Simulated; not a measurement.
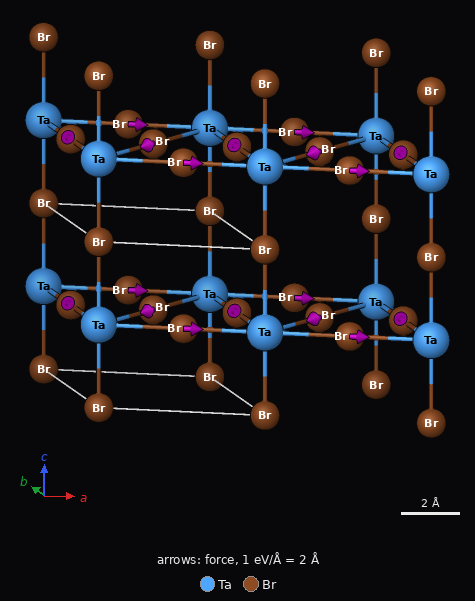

Starting geometry of solid TaBr$_{4}$ (a generated structure, set up in P-62m) (coarse preliminary run) with the computed forces as purple arrows. A ball-and-stick model of the cell of the calculation, repeated 2 × 1 × 2 with one cell outlined, seen slightly off an axis.

All numbers below come from an electronic-structure code, DFT PBE, scalar-relativistic, plane waves, PAW. (plane-wave cutoff 420 eV; k-point mesh 3 × 3 × 4; occupations gaussian; smearing width 0.1 eV; collinear spin; cell and atoms relaxed; force threshold 0.04 eV/Å; at most 70 steps)

### What follows when this structure is relaxed?

It isn't relaxed: the largest force vector, on Br atoms, is 0.37 eV/Å. The atoms end up moving mostly along the starting forces (cosine between the two patterns 1.00). The largest moves relative to the cell, 1.27 Å, are those of Br atoms. Ta stays in place. The volume changes by +41.7 %, with a = b 5.920 → 7.554 Å (+27.6 %), c 5.974 → 5.198 Å (−13.0 %). Among the contacts that change: Br–Ta 3.013 → 5.111 Å, Br–Br 2.961 → 4.428 Å, Br–Ta 2.906 → 2.443 Å, Br–Ta 2.987 → 2.599 Å. Bonds break: Br–Ta (3.01 → 5.11 Å). The space group stays P-62m (No. 189). Over 11 accepted moves (13 points after the start) the energy falls by 4.983 eV per cell of the calculation. The largest force component goes from 0.37 to 0.016 eV/Å. Pressure: −1.88 GPa at the start and 0.04 GPa at the end. The SCF was repeated twice at an unchanged geometry on a basis and grid sized afresh for the cell, which shifted the energy by 42.0 meV per cell of the calculation at most. The run may lie on a higher electronic state than the lowest, so the end point isn't shown to be the ground-state structure.

Time and hardware: the PBE cell relaxation behind this (5 atoms in its input) took 4.2 min on one thread of Arm Neoverse V1, with a peak memory of 0.48 GiB. Command: `dft run input.yaml --threads 1 --pin off --max-ram 2560MiB --backend cpu --events-out ev --progress --plain --runs-dir out`. The host was shared with other jobs. The program was a development build.
